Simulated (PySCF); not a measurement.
## NMR shielding calculation, with input and output: C4H12GeO2Si

- system: C4H12GeO2Si
- method: GIAO WP04/6-31G* NMR shielding, non-relativistic, gas phase (PySCF 2.14.0)

The geometry comes from this level: GFN2-xTB. Figures and captions count atoms from 1; the log counts them from 0 in places.

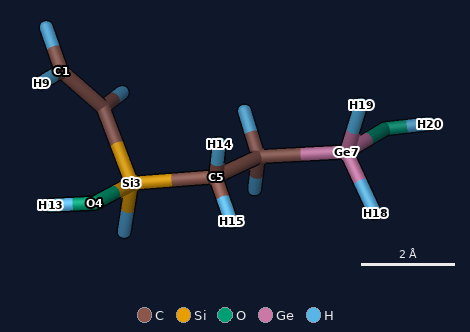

Figure 1. The structure as given in the input (stick view, seen at a tilt; atoms are numbered from 1 in the order of the input). Sticks mark near contacts.

**The input**
```
{"job": {"xc": "WP04", "basis": "6-31G*", "kind": "nmr", "pop": false}, "charge": 0, "multiplicity": 1}
C     -3.367040     0.866924    -0.202981
C     -2.237787     0.419869    -0.731135
Si    -1.326811    -1.136393    -0.173149
O     -2.165819    -1.968628     0.949873
C      0.299915    -0.697416     0.701929
C      1.227535     0.128665    -0.183806
Ge     2.956019     0.557860     0.662684
O      3.826480     1.486102    -0.546827
H     -3.854582     0.349087     0.608368
H     -3.857455     1.766916    -0.542853
H     -1.797319     0.988388    -1.540756
H     -1.088967    -1.981449    -1.353566
H     -3.068790    -2.231323     0.796060
H      0.092520    -0.146415     1.621252
H      0.808264    -1.614421     1.004659
H      0.744918     1.067460    -0.460333
H      1.431284    -0.402370    -1.115296
H      3.808006    -0.646837     1.019991
H      2.862187     1.409996     1.916099
H      4.702293     1.794664    -0.327286
```

The first line tells a small driver script what to run in PySCF; the rest is the geometry in Å.

Machine: 1 CPU thread, shared host.

Launch command:
```bash
OMP_NUM_THREADS=1 python <driver script> task.json out
```

**Log**
```
coarse grid: 74576 points
cycle   1  E = -2697.3541972023  dE =  2.433e-01  |g| = 1.492e+00  |ddm| = 4.120e+00
cycle   2  E = -2696.3304786705  dE =  1.024e+00  |g| = 2.627e+00  |ddm| = 3.507e+00
cycle   3  E = -2697.7898840112  dE = -1.459e+00  |g| = 3.074e-01  |ddm| = 2.683e+00
cycle   4  E = -2697.8076833534  dE = -1.780e-02  |g| = 1.412e-01  |ddm| = 3.881e-01
cycle   5  E = -2697.8119751511  dE = -4.292e-03  |g| = 3.909e-02  |ddm| = 1.380e-01
cycle   6  E = -2697.8122977525  dE = -3.226e-04  |g| = 1.187e-02  |ddm| = 3.950e-02
cycle   7  E = -2697.8123317907  dE = -3.404e-05  |g| = 4.699e-03  |ddm| = 1.363e-02
cycle   8  E = -2697.8123373987  dE = -5.608e-06  |g| = 8.920e-04  |ddm| = 4.379e-03
final grid: 156680 points
cycle   9  E = -2697.8123443049  dE =  1.598e-07  |g| = 1.520e-03  |ddm| = 3.704e-03
cycle  10  E = -2697.8123427045  dE =  1.600e-06  |g| = 2.955e-03  |ddm| = 3.642e-03
cycle  11  E = -2697.8123448493  dE = -2.145e-06  |g| = 2.549e-04  |ddm| = 2.454e-03
cycle  12  E = -2697.8123448667  dE = -1.742e-08  |g| = 4.362e-05  |ddm| = 2.527e-04
cycle  13  E = -2697.8123448671  dE = -4.120e-10  |g| = 9.585e-06  |ddm| = 4.268e-05
```

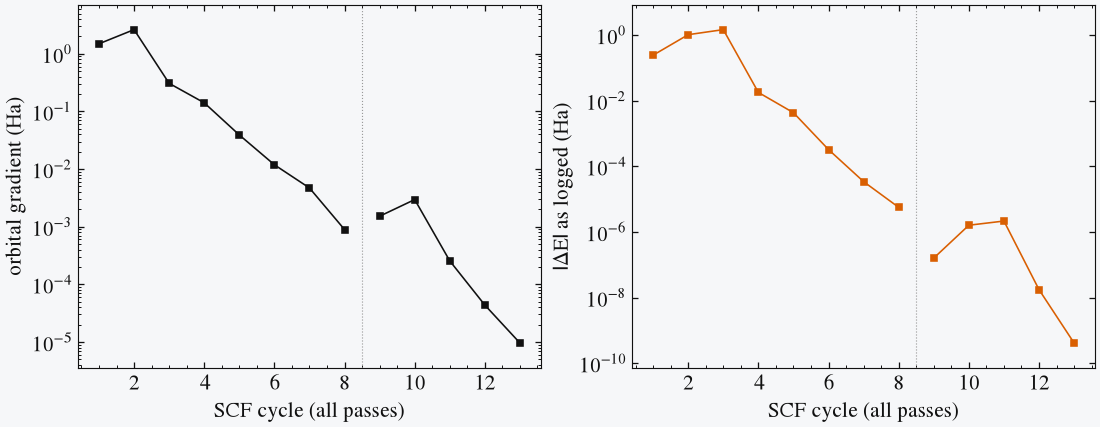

Figure 2. Convergence of the self-consistent field: orbital gradient and size of the energy change against the SCF cycle. The dotted line marks the change from a coarse to the final integration grid. The first 8 cycles use a coarse grid, the final grid takes over at cycle 9, and the field converges after 13 cycles in all.

```
converged SCF energy = -2697.8123448671

GIAO shielding tensors (ppm)
atom      isotropic    diamagn.    paramagn.     s11        s22        s33       span
  0 C       64.531     256.040    -191.508    -45.953     68.472    171.076    217.029
  1 C       61.388     259.475    -198.088    -42.638     54.519    172.282    214.921
  2 Si     411.851     880.482    -468.630    381.526    405.917    448.112     66.586
  3 O      314.836     390.232     -75.395    293.433    299.538    351.538     58.105
  4 C      174.108     250.116     -76.008    165.722    170.431    186.171     20.449
  5 C      171.389     247.902     -76.513    156.976    171.501    185.689     28.713
  6 Ge    1514.132    2761.877   -1247.745   1412.431   1494.145   1635.819    223.388
  7 O      319.514     385.231     -65.717    289.061    296.082    373.397     84.336
  8 H       27.098      31.677      -4.578     23.747     25.904     31.644      7.897
  9 H       26.857      29.322      -2.465     23.992     26.325     30.253      6.261
 10 H       26.731      32.943      -6.212     24.201     26.061     29.931      5.730
 11 H       27.925      31.620      -3.695     24.593     26.584     32.596      8.003
 12 H       31.633      27.910       3.723     23.787     26.317     44.795     21.008
 13 H       31.757      33.620      -1.862     26.572     32.300     36.400      9.827
 14 H       31.624      31.841      -0.217     25.879     32.522     36.472     10.593
 15 H       31.465      33.729      -2.264     25.137     32.745     36.512     11.375
 16 H       31.360      32.066      -0.706     25.759     32.289     36.034     10.275
 17 H       27.757      29.928      -2.172     20.871     23.541     38.858     17.987
 18 H       27.768      30.660      -2.892     20.998     23.549     38.757     17.759
 19 H       32.775      27.636       5.139     23.519     27.630     47.175     23.657
```

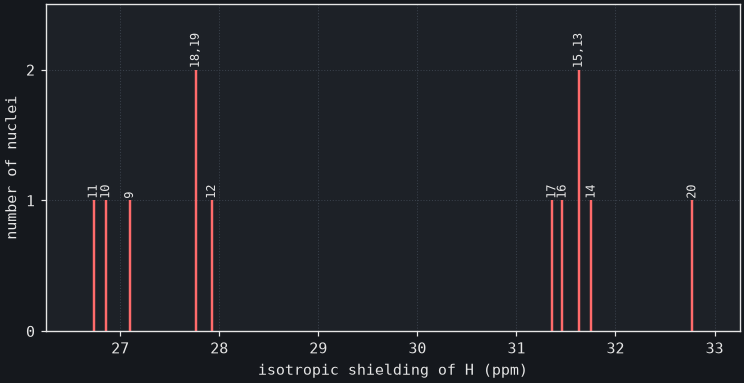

Figure 3. Isotropic shieldings of the hydrogen nuclei in this fixed geometry, labelled by atom number; shielding grows to the right, so chemical shift grows to the left. The least shielded is H11 (26.7 ppm), the most shielded H20 (32.8 ppm).

**Summary**

```json
{"quantity": "outcome", "value": "converged"}
{"quantity": "total energy", "value": "−2697.812345 hartree"}
{"quantity": "HOMO", "value": "−8.52 eV"}
{"quantity": "LUMO", "value": "−2.04 eV"}
{"quantity": "dipole moment", "value": "1.17 D"}
{"quantity": "isotropic shielding, C", "value": "61.4 to 174.1 ppm"}
{"quantity": "isotropic shielding, Si", "value": "411.9 ppm"}
{"quantity": "isotropic shielding, O", "value": "314.8 to 319.5 ppm"}
{"quantity": "isotropic shielding, Ge", "value": "1514.1 ppm"}
{"quantity": "isotropic shielding, H", "value": "26.7 to 32.8 ppm"}
{"quantity": "wall time", "value": "42 s"}
{"quantity": "peak memory", "value": "0.88 GiB"}
```

**Notes**

Spin–orbit coupling is left out, which matters for the heavy atoms.

Hardware used: one thread of Arm Neoverse N1. The machine was shared with other jobs.
